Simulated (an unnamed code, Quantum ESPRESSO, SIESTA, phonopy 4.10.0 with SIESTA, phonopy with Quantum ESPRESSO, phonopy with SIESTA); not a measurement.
# SiW (Pm-3m): bases and programs for finite displacements, part 2 of 2

How far do programs and bases agree on the phonons of SiW (Pm-3m)?

Quantum ESPRESSO 7.5; DFT LDA, scalar-relativistic, plane waves, JTH PAW pseudopotentials (first level; the others are named where they enter).

So far, highest frequency (cm⁻¹): step 5 (force constants by phonopy, Quantum ESPRESSO LDA (own cell)) 312.

The structure was built from a prototype and need not be the compound's stable phase.

### 8. From forces to phonons, SIESTA LDA TZP (own cell)

Level of this step: DFT LDA, numerical atomic orbitals (TZP), PseudoDojo norm-conserving pseudopotentials converted to PSML (phonopy 4.10.0 with SIESTA).

Input file phonons.py:

```python
import numpy as np
import phonopy

ph = phonopy.load('phonopy_disp.yaml', produce_fc=False, is_nac=False)
f = np.load('forces.npy')
ph.forces = f - f.mean(axis=1, keepdims=True)
ph.produce_force_constants()
ph.symmetrize_force_constants()
ph.run_mesh([2, 2, 2], is_gamma_center=True)
for q, w, x in zip(ph.mesh.qpoints, ph.mesh.weights, ph.mesh.frequencies):
    print('q', np.round(q, 4), 'weight', w, 'THz', np.round(x, 3))
ph.run_mesh([15, 15, 15], is_gamma_center=True)
ph.run_thermal_properties(temperatures=[100, 300], cutoff_frequency=0.05)
for t, F, S, C in zip(*ph.thermal_properties.thermal_properties):
    print(f'T {t:.0f} K  F {F:.3f} kJ/mol  S {S:.3f} J/K/mol  Cv {C:.3f} J/K/mol')
```

The run is started by

```console
$ python phonons.py
```

The log of the run:

```text
q [0. 0. 0.] weight 1 THz [-0.    -0.     0.     8.532  8.532  8.532]
q [-0.5  0.   0. ] weight 3 THz [2.134 2.134 3.908 8.214 8.214 8.734]
q [-0.5 -0.5  0. ] weight 3 THz [-0.512 -0.512  4.016  6.2    7.92   7.92 ]
q [-0.5 -0.5 -0.5] weight 1 THz [-0.903 -0.903 -0.903  9.54   9.54   9.54 ]
T 100 K  F 4.819 kJ/mol  S 29.911 J/K/mol  Cv 30.361 J/K/mol
T 300 K  F -6.026 kJ/mol  S 73.502 J/K/mol  Cv 46.120 J/K/mol
```

Worked out from the results:

- share of modes beyond 3i cm⁻¹ on the dense interpolated mesh: 0.0032
- lowest frequency on the path: -30.11 cm⁻¹
- highest optical zone-centre mode (no LO-TO term): 284.6 cm⁻¹
- lowest optical zone-centre mode: 284.6 cm⁻¹
- lowest mode on the q mesh (acoustic ones at the zone centre apart): -30.11 cm⁻¹

No LO-TO term; unit eigenvectors of the mass-weighted matrix. Modes at Γ, with each element's share of the kinetic energy:

| mode | frequency (cm⁻¹) | symmetry | Si % | W % |
| --- | --- | --- | --- | --- |
| 1 | 0.0 | T1u | 13 | 87 |
| 2 | 0.0 | T1u | 13 | 87 |
| 3 | 0.0 | T1u | 13 | 87 |
| 4 | 284.6 | T1u | 87 | 13 |
| 5 | 284.6 | T1u | 87 | 13 |
| 6 | 284.6 | T1u | 87 | 13 |

Frequencies (cm⁻¹) at each irreducible wavevector; negative means imaginary. Frequencies by wavevector:

| q (fractions) | star | mode 1 | mode 2 | mode 3 | mode 4 | mode 5 | mode 6 |
| --- | --- | --- | --- | --- | --- | --- | --- |
| 0 0 0 | 1 | 0 | 0 | 0 | 284.6 | 284.6 | 284.6 |
| -0.5 0 0 | 3 | 71.19 | 71.19 | 130.4 | 274 | 274 | 291.3 |
| -0.5 -0.5 0 | 3 | -17.09 | -17.09 | 133.9 | 206.8 | 264.2 | 264.2 |
| -0.5 -0.5 -0.5 | 1 | -30.11 | -30.11 | -30.11 | 318.2 | 318.2 | 318.2 |

Phonopy, no LO-TO term. The phonon branches at the labelled points (cm⁻¹):

| point | branch 1 | branch 2 | branch 3 | branch 4 | branch 5 | branch 6 |
| --- | --- | --- | --- | --- | --- | --- |
| Γ | 0 | 0 | 0 | 285 | 285 | 285 |
| X | 71 | 71 | 130 | 274 | 274 | 291 |
| M | -17 | -17 | 134 | 207 | 264 | 264 |
| Γ | 0 | 0 | 0 | 285 | 285 | 285 |
| R | -30 | -30 | -30 | 318 | 318 | 318 |
| X | 71 | 71 | 130 | 274 | 274 | 291 |
| jump to R | -30 | -30 | -30 | 318 | 318 | 318 |
| M | -17 | -17 | 134 | 207 | 264 | 264 |

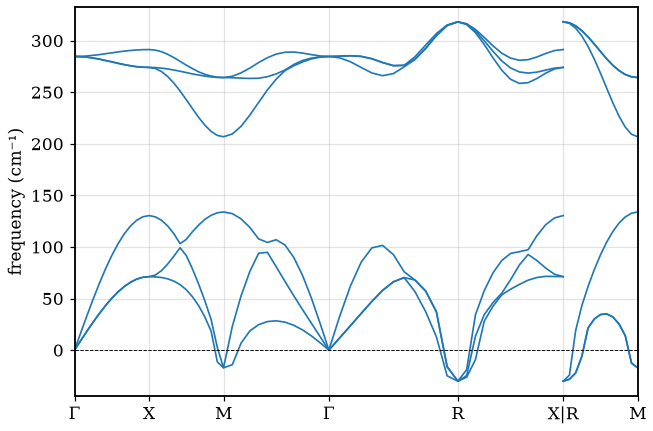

Phonon branches along the path.

The phonon density of states has structure finer than the step of the table below, so its rows give means over 20 cm⁻¹, whole bins alone (the curve runs from -38.1 to 336 cm⁻¹). Peaks (cm⁻¹: height): Si 270.5: 0.104; W 56.1: 0.0372, 100.9: 0.0364, 279.9: 0.00734.

Phonopy on the run's constants, 19x19x19 mesh, Gaussian sigma 2.7 cm-1. The phonon density of states by wavenumber; means over each step; values in 1/cm⁻¹/cell:

| wavenumber (cm⁻¹) | Si | W |
| --- | --- | --- |
| -20 | 2.4e-5 | 7.3e-4 |
| 0 | 9.1e-5 | 6.0e-4 |
| 20 | 9.2e-4 | 0.00734 |
| 40 | 0.00294 | 0.0273 |
| 60 | 0.00261 | 0.0333 |
| 80 | 0.00124 | 0.0269 |
| 100 | 7.7e-4 | 0.0324 |
| 120 | 1.7e-4 | 0.0121 |
| 140 | 3.7e-7 | 6.2e-4 |
| 160 | 0 | 0 |
| 180 | 0 | 0 |
| 200 | 1.8e-4 | 0 |
| 220 | 0.00308 | 7.1e-6 |
| 240 | 0.00816 | 8.6e-5 |
| 260 | 0.0431 | 0.00210 |
| 280 | 0.0753 | 0.00609 |
| 300 | 0.0104 | 4.7e-4 |
| 320 | 0.00101 | 6.5e-6 |

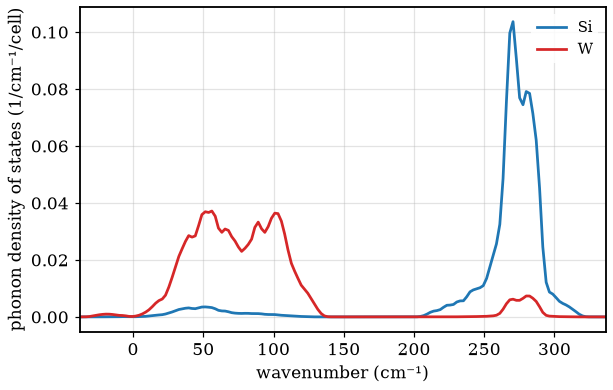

Phonon density of states against wavenumber.

The thermal lines of the log leave the imaginary modes out and are not taken as results.

The highest mode goes from 312 cm⁻¹ in the first level to 318 cm⁻¹, in a cell 0.3 % smaller, which alone would push it that way.

### 9. Side by side: Quantum ESPRESSO LDA JTH PAW 40 (own cell) and SIESTA LDA TZP (own cell)

Modes are matched by rank at each shared wavevector, so modes of unlike symmetry can be paired where their order differs.

Worked out from the results:

| Property | Result |
| --- | --- |
| root-mean-square difference | 3.9 cm⁻¹ |
| largest difference | 7.21 cm⁻¹ |
| root-mean-square difference on the path | 4 cm⁻¹ |
| largest difference on the path | 25.7 cm⁻¹ |

The 12 of 21 modes that differ most. Frequencies side by side:

| q (reciprocal lattice) | mode | Quantum ESPRESSO LDA JTH PAW 40 (own cell) (cm⁻¹) | SIESTA LDA TZP (own cell) (cm⁻¹) |
| --- | --- | --- | --- |
| -0.5 0 0 | 6 | 288.3 | 291.3 |
| -0.5 -0.5 0 | 1 | -20.55 | -17.09 |
| -0.5 -0.5 0 | 2 | -20.55 | -17.09 |
| -0.5 -0.5 0 | 4 | 214 | 206.8 |
| -0.5 -0.5 0 | 5 | 260.5 | 264.2 |
| -0.5 -0.5 0 | 6 | 260.5 | 264.2 |
| -0.5 -0.5 -0.5 | 1 | -36.02 | -30.11 |
| -0.5 -0.5 -0.5 | 2 | -36.02 | -30.11 |
| -0.5 -0.5 -0.5 | 3 | -36.02 | -30.11 |
| -0.5 -0.5 -0.5 | 4 | 312.5 | 318.2 |
| -0.5 -0.5 -0.5 | 5 | 312.5 | 318.2 |
| -0.5 -0.5 -0.5 | 6 | 312.5 | 318.2 |

Lines: Quantum ESPRESSO LDA JTH PAW 40 (own cell). Phonon branches along the path, in cm⁻¹:

| point | branch 1 | branch 2 | branch 3 | branch 4 | branch 5 | branch 6 |
| --- | --- | --- | --- | --- | --- | --- |
| Γ | 0 | 0 | 0 | 284 | 284 | 284 |
| X | 71 | 71 | 131 | 275 | 275 | 288 |
| M | -21 | -21 | 135 | 214 | 260 | 260 |
| Γ | 0 | 0 | 0 | 284 | 284 | 284 |
| R | -36 | -36 | -36 | 312 | 312 | 312 |
| X | 71 | 71 | 131 | 275 | 275 | 288 |
| R | -36 | -36 | -36 | 312 | 312 | 312 |
| M | -21 | -21 | 135 | 214 | 260 | 260 |

The same for SIESTA LDA TZP (own cell):

(Unchanged from step 8.)

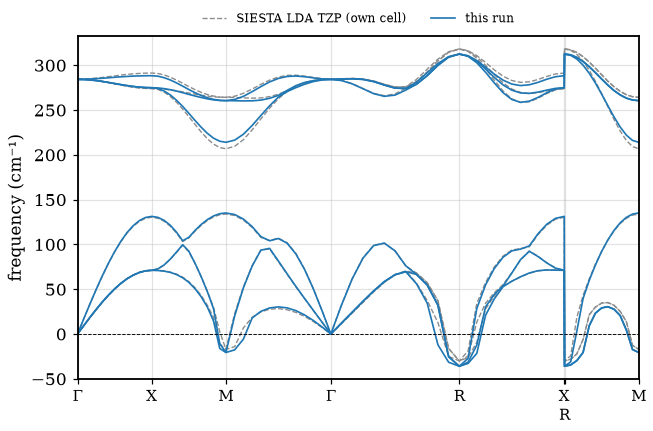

Phonon branches along the path; dashed: SIESTA LDA TZP (own cell).

Differences on the mesh leave out the acoustic modes at Γ and count each listed wavevector once.

The largest difference on the solved modes is 7.2 cm⁻¹, 2.3 % of the first level's highest frequency, between 214 and 207 cm⁻¹ as paired by rank; along the path, away from Γ and branch by branch, the interpolated bands part by up to 26 cm⁻¹.

### 10. All levels side by side

Results are set side by side.

No LO-TO term in any row. Ladder, by row:

| level | volume (Å³/atom) | highest (cm⁻¹) | mean of the real modes (cm⁻¹) | deepest imaginary point, path included (cm⁻¹; 0: none) | zero-point energy (eV/cell) | supercell |
| --- | --- | --- | --- | --- | --- | --- |
| Quantum ESPRESSO LDA JTH PAW 40 (own cell) | 13.7 | 312.5 | 172.1 | -36 | – | 2x2x2 |
| SIESTA LDA TZP (own cell) | 13.66 | 318.2 | 172.4 | -30.1 | – | 2x2x2 |

The highest mode spans 312.5 to 318.2 cm⁻¹ over the rows.

### 11. Outcome

```json
{
  "space group after relaxation": "Pm-3m",
  "highest optical zone-centre mode (no LO-TO term) (first level)": "284.2 cm⁻¹",
  "lowest mode on the q mesh (acoustic ones at the zone centre apart) (first level)": "-36.0 cm⁻¹",
  "highest frequency, Quantum ESPRESSO LDA JTH PAW 40 (own cell)": "312.5 cm⁻¹",
  "highest frequency, SIESTA LDA TZP (own cell)": "318.2 cm⁻¹"
}
```

What this shows: Each in its own relaxed cell, SIESTA LDA TZP misses Quantum ESPRESSO LDA JTH PAW 40 by 1.2 % of its highest frequency (root mean square). With Quantum ESPRESSO LDA, SiW is unstable, with a mode at 36i cm⁻¹, and its spectrum reaches 312 cm⁻¹. Imaginary modes count as negative numbers here; near zero a small change of the force constants moves a frequency far, so these shares overstate differences in soft modes and another measure could rank the levels otherwise. Where modes are paired by rank, a crossing of modes can hide larger changes than these shares show. These are harmonic frequencies at zero temperature: anharmonic shifts and linewidths and thermal expansion are left out. Spin-orbit coupling is left out, which can matter for the heavy elements here. In a metal the frequencies hang on the k mesh and the smearing, most of all near Kohn anomalies. The unnamed code's run uses PAW files made for PBE under another functional. The q mesh stands for a supercell only 6.0 Å across, so branches between the solved wavevectors are rough. The structure is a hypothetical one, built on a prototype. The electrons are smeared by 0.1 eV in the forces, which acts like an electron temperature; in a metal or semimetal, modes can move by several per cent with it and with the k mesh.

Wall times in the study that this comes from, which may hold more runs than are used here (LDA, SiW), all on 4 threads of Arm Neoverse V1, shared host:

| program | run | atoms | k-mesh | cutoff | basis | supercell | wall time |
| --- | --- | --- | --- | --- | --- | --- | --- |
| unnamed code | SCF | 2 | 6×6×6 | 420 eV | – | – | 0.4 s |

[Host names and launcher messages were left out of these logs when they were recorded.]

[Logs are printed without paths, hosts, clocks, repeated set-up lines and the standing remarks that a program may print on its own settings, such as how far it seeks lower states.]

[Hosts, paths, dates, database ids (printed as entryN), source tags and the programs' standing remarks are cut or masked in the printed files.]
